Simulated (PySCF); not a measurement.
# 2-penten-1-ol: a tour of settings, part 2 of 2

PySCF 2.14.0. Atoms count from 0. The steps go on from the part before.

## Step 6: Indirect couplings: LDA/aug-pcSseg-1

What the job is given:

```
{"job": {"kind": "j", "xc": "LDA", "basis": "aug-pcSseg-1", "scf": {"guess": "random", "max_cycle": 83}}, "charge": 0, "multiplicity": 1}
C     -2.244994     0.750836     0.024192
C     -1.487257    -0.518425     0.145421
C     -0.107040    -0.267442     0.513525
C      0.911075    -0.569629    -0.205786
C      2.289787    -0.290617     0.166293
O      2.946445     0.452952    -0.780940
H     -1.837794     1.347171    -0.745137
H     -3.256582     0.556981    -0.202935
H     -2.203155     1.296130     0.926690
H     -1.940562    -1.121127     0.891605
H     -1.525725    -1.045272    -0.771955
H      0.032114     0.200579     1.444412
H      0.790149    -1.026749    -1.142826
H      2.322108     0.199055     1.113709
H      2.840554    -1.195762     0.234590
H      2.463507     1.239996    -0.925374
```

Level: LDA/aug-pcSseg-1 indirect spin-spin coupling, non-relativistic, gas phase.

Output:

```text
start from random orthonormal orbitals
final grid: 120968 points
cycle   1  E = -202.8535203371  dE = -1.846e+02  |g| = 1.693e+01  |ddm| = 2.974e+04
cycle   2  E = -115.8015683855  dE =  8.705e+01  |g| = 1.522e+01  |ddm| = 6.692e+02
cycle   3  E = -187.2086164797  dE = -7.141e+01  |g| = 1.153e+01  |ddm| = 6.405e+02
cycle   4  E = -177.4102028345  dE =  9.798e+00  |g| = 1.434e+01  |ddm| = 3.216e+02
cycle   5  E = -261.7630556314  dE = -8.435e+01  |g| = 4.170e+00  |ddm| = 3.048e+02
cycle   6  E = -226.6857780233  dE =  3.508e+01  |g| = 8.859e+00  |ddm| = 6.072e+01
cycle   7  E = -268.5360286638  dE = -4.185e+01  |g| = 1.794e+00  |ddm| = 5.974e+01
cycle   8  E = -268.9946800737  dE = -4.587e-01  |g| = 1.264e+00  |ddm| = 7.730e+00
cycle   9  E = -269.2589397589  dE = -2.643e-01  |g| = 5.491e-01  |ddm| = 2.658e+00
cycle  10  E = -269.3139404780  dE = -5.500e-02  |g| = 1.629e-01  |ddm| = 1.259e+00
cycle  11  E = -269.3187769416  dE = -4.836e-03  |g| = 6.259e-02  |ddm| = 4.486e-01
cycle  12  E = -269.3196320515  dE = -8.551e-04  |g| = 1.754e-02  |ddm| = 1.450e-01
cycle  13  E = -269.3197090469  dE = -7.700e-05  |g| = 7.142e-03  |ddm| = 5.531e-02
cycle  14  E = -269.3197216611  dE = -1.261e-05  |g| = 1.369e-03  |ddm| = 1.690e-02
cycle  15  E = -269.3197221096  dE = -4.485e-07  |g| = 3.269e-04  |ddm| = 4.138e-03
cycle  16  E = -269.3197221368  dE = -2.725e-08  |g| = 6.239e-05  |ddm| = 1.118e-03
cycle  17  E = -269.3197221378  dE = -9.601e-10  |g| = 1.707e-05  |ddm| = 2.868e-04
converged SCF energy = -269.3197221378

Indirect spin-spin couplings (Hz)
  i      j    bonds     total        FC       PSO       DSO        SD
  0 C    1 C    1     42.441    42.223     0.026     0.192         -
  0 C    2 C    2     -1.236    -0.942    -0.311     0.017         -
  0 C    3 C    3      3.112     3.009     0.151    -0.047         -
  0 C    4 C    4     -0.318    -0.319     0.038    -0.038         -
  0 C    5 O    5     -0.809    -0.784    -0.041     0.016         -
  0 C    6 H    1    124.111   121.858     1.511     0.743         -
  0 C    7 H    1    118.846   116.548     1.594     0.704         -
  0 C    8 H    1    121.435   119.118     1.575     0.741         -
  0 C    9 H    2     -3.507    -3.526     0.262    -0.243         -
  0 C   10 H    2     -1.399    -1.404     0.242    -0.236         -
  0 C   11 H    3      1.836     1.858     0.018    -0.040         -
  0 C   12 H    4     -0.978    -0.950     0.128    -0.156         -
  0 C   13 H    5      0.154     0.165     0.100    -0.110         -
  0 C   14 H    5      1.381     1.408     0.217    -0.243         -
  1 C    2 C    1     56.695    58.013    -1.560     0.242         -
  1 C    3 C    2      0.446     0.885    -0.412    -0.026         -
  1 C    4 C    3      4.790     4.850    -0.001    -0.058         -
  1 C    5 O    4      0.264     0.274    -0.038     0.028         -
  1 C    6 H    2     -1.685    -1.743     0.257    -0.198         -
  1 C    7 H    2     -1.476    -1.486     0.235    -0.224         -
  1 C    8 H    2     -1.370    -1.454     0.298    -0.214         -
  1 C    9 H    1    124.646   122.326     1.337     0.983         -
  1 C   10 H    1    122.270   120.074     1.181     1.015         -
  1 C   11 H    2      4.012     4.234     0.017    -0.239         -
  1 C   12 H    3      5.418     5.586    -0.214     0.045         -
  1 C   13 H    4     -0.286    -0.252     0.182    -0.216         -
  1 C   14 H    4     -0.462    -0.428     0.221    -0.254         -
  2 C    3 C    1    103.589   112.745    -9.390     0.233         -
  2 C    4 C    2      2.951     3.195    -0.231    -0.013         -
  2 C    5 O    3     -1.294    -1.117    -0.215     0.039         -
  2 C    6 H    3      1.253     1.218    -0.038     0.073         -
  2 C    7 H    3      8.419     8.505     0.370    -0.456         -
  2 C    8 H    3      2.686     2.738    -0.146     0.093         -
  2 C    9 H    2     -4.398    -4.297     0.002    -0.103         -
  2 C   10 H    2     -1.410    -0.988    -0.286    -0.135         -
  2 C   11 H    1    133.135   131.766     0.275     1.094         -
  2 C   12 H    2      2.171     4.029    -1.410    -0.448         -
  2 C   13 H    3      5.021     5.262    -0.366     0.125         -
  2 C   14 H    3      4.136     4.287     0.215    -0.366         -
  3 C    4 C    1     57.279    58.475    -1.463     0.267         -
  3 C    5 O    2      0.406    -0.340     0.740     0.006         -
  3 C    6 H    4     -0.233    -0.220    -0.023     0.010         -
  3 C    7 H    4      0.396     0.397     0.329    -0.330         -
  3 C    9 H    3      4.114     4.270     0.221    -0.377         -
  3 C   10 H    3      5.025     5.373    -0.465     0.117         -
  3 C   11 H    2      1.695     3.609    -1.487    -0.427         -
  3 C   12 H    1    135.261   133.859     0.289     1.114         -
  3 C   13 H    2      1.732     2.121    -0.270    -0.119         -
  3 C   14 H    2     -3.645    -3.516    -0.028    -0.101         -
  3 C   15 H    3      1.077     1.041    -0.055     0.091         -
  4 C    5 O    1      9.400    10.989    -1.482    -0.107         -
  4 C    7 H    5      0.204     0.233     0.208    -0.237         -
  4 C    9 H    4     -0.847    -0.802     0.190    -0.234         -
  4 C   11 H    3      6.060     6.169    -0.216     0.107         -
  4 C   12 H    2      2.591     2.817    -0.040    -0.186         -
  4 C   13 H    1    128.248   126.833     0.263     1.152         -
  4 C   14 H    1    135.569   134.160     0.299     1.110         -
  4 C   15 H    2      0.158     0.002     0.777    -0.621         -
  5 O    9 H    5     -1.000    -1.012    -0.134     0.146         -
  5 O   11 H    4      0.511     0.444    -0.062     0.129         -
  5 O   12 H    3     -0.471    -0.536     0.025     0.040         -
  5 O   13 H    2     -1.374    -0.848    -0.732     0.206         -
  5 O   14 H    2     -8.085    -7.232    -0.977     0.125         -
  5 O   15 H    1    -87.069   -74.818   -11.864    -0.386         -
  6 H    7 H    2     -7.732    -7.628     2.898    -3.002         -
  6 H    8 H    2     -7.471    -7.401     2.821    -2.891         -
  6 H    9 H    3      9.177     9.569     2.835    -3.227         -
  6 H   10 H    3      2.568     2.660     0.407    -0.499         -
  6 H   11 H    4     -0.174    -0.060     0.608    -0.723         -
  6 H   14 H    6     -0.204    -0.088     0.750    -0.866         -
  7 H    8 H    2     -7.896    -7.800     2.917    -3.013         -
  7 H    9 H    3      2.800     2.903     0.454    -0.557         -
  7 H   10 H    3      1.320     1.441     0.509    -0.630         -
  7 H   11 H    4     -0.342    -0.136     1.491    -1.697         -
  7 H   12 H    5     -0.230    -0.120     0.796    -0.907         -
  8 H    9 H    3      1.590     1.704     0.566    -0.680         -
  8 H   10 H    3      8.863     9.250     2.816    -3.203         -
  8 H   11 H    4     -0.164    -0.315    -1.135     1.286         -
  8 H   12 H    5     -0.212    -0.045     1.083    -1.250         -
  8 H   14 H    6     -0.159    -0.046     0.761    -0.874         -
  9 H   10 H    2     -7.283    -7.247     2.413    -2.449         -
  9 H   11 H    3      2.347     2.409     0.447    -0.510         -
  9 H   12 H    4     -1.287    -1.090     1.054    -1.250         -
  9 H   14 H    5      1.814     1.921     0.681    -0.789         -
 10 H   11 H    3      6.132     6.622     2.670    -3.160         -
 11 H   12 H    3      7.879     8.811     2.582    -3.515         -
 11 H   13 H    4     -0.184    -0.440    -1.851     2.107         -
 11 H   14 H    4     -1.144    -0.973     0.969    -1.140         -
 12 H   13 H    3      5.424     5.922     2.658    -3.156         -
 12 H   14 H    3      2.087     2.164     0.547    -0.624         -
 12 H   15 H    4     -0.234    -0.095     0.414    -0.553         -
 13 H   14 H    2     -7.969    -7.775     2.128    -2.321         -
 13 H   15 H    3      0.452     0.655     1.083    -1.286         -
 14 H   15 H    3      9.697    10.157     4.686    -5.147         -
```

Wall time 41 s (1 thread of Arm Neoverse V1, shared host); peak memory 0.8 GiB.

All coordinates were scaled by 0.97, so these values belong to a distorted geometry and are kept out of the summary. Its HOMO lies at -6.20 eV, against -7.30 eV in step 2 (PBE0/6-31++G**), a different level, so the two don't compare directly.

## Step 7: Comparing the runs: NMR shifts

Shifts (ppm) of some atoms, chosen among heavy atoms and hydrogens apart, with basis size and wall time:

| run | C2 | C3 | C4 | C1 | H12 | H15 | O5 | functions | time |
| --- | --- | --- | --- | --- | --- | --- | --- | --- | --- |
| PBE0/6-31++G** | 133.3 | 129.3 | 67.7 | 31.1 | 6.23 | 0.18 | 46.8 | 168 | 19 s |
| HCTH407/3-21G | 116.8 | 113.4 | 63.7 | 29.6 | 5.80 | -0.79 | 33.6 | 74 | 9.1 s |
| PBE0/pcSseg-1 | 143.3 | 138.7 | 70.7 | 32.0 | 6.05 | 0.07 | 48.6 | 152 | 22 s |
| KT3/6-311G** | 129.0 | 125.5 | 70.0 | 33.6 | 5.96 | -0.37 | 63.2 | 168 | 28 s |

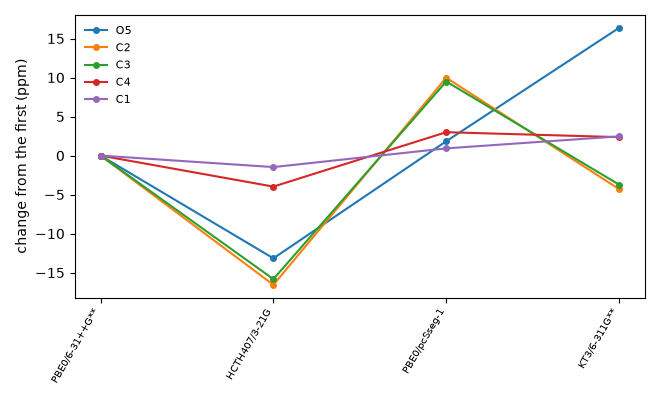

How five of the tabulated atoms move from run to run.

## Step 8: Outcome

What follows sums up all 2 parts.

| quantity | value |
| --- | --- |
| 13C shifts against TMS (PBE0/6-31++G**) | 133.3, 129.3, 67.7, 31.1, 17.1 ppm |
| 1H shifts against TMS (PBE0/6-31++G**, means over atoms taken as alike) | 6.23, 6.06, 4.28, 2.17, 1.04, 0.18 ppm |
| 17O shifts against H2O (PBE0/6-31++G**) | 46.8 ppm |
| range of the shift of O5 | 33.6 to 63.2 ppm |
| property runs in this session | 5, of which 0 failed and 1 gave unsound results |

What this shows: Single values in the summary come from the first sound run of each kind (PBE0/6-31++G**), which need not be the best level. At PBE0/6-31++G**: The widest tensor belongs to C2: span 190 ppm, with a paramagnetic part of -205 ppm. In ppm, O5 moves most: its shift spreads over 29.5 ppm, from 33.6 (HCTH407/3-21G) to 63.2 (KT3/6-311G**). Part of that comes from the computed reference.
